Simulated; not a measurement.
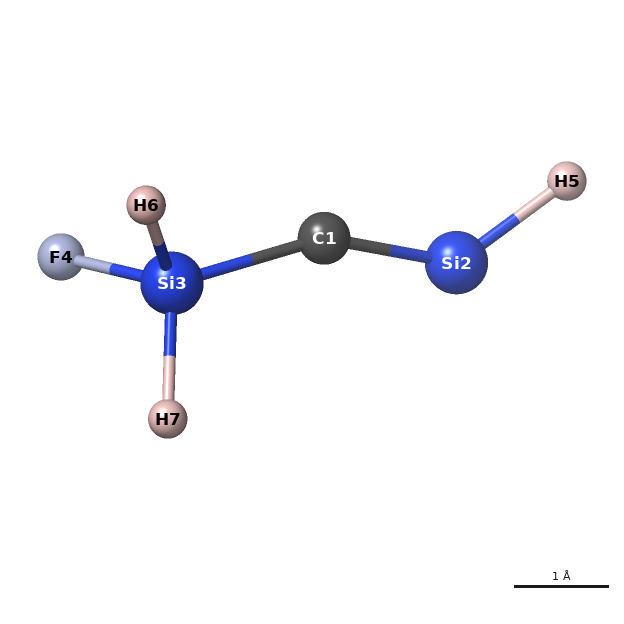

Atoms carry their numbers in the input. Computed geometry: PBE0-D4/def2-TZVP optimisation. No frequency run is at hand to confirm it as a minimum.

Which atoms are bonded, and how long are the bonds?

```csv
bond,length (Å)
C1–Si2,1.637
C1–Si3,1.812
Si2–H5,1.482
Si3–F4,1.601
Si3–H6,1.484
Si3–H7,1.483
```

Time and hardware: the PBE0-D4/def2-TZVP run behind this (7 atoms in its input) took 19 s of wall time on 2 threads of Intel Xeon Platinum 8488C. The host was shared, and the program was a development build.
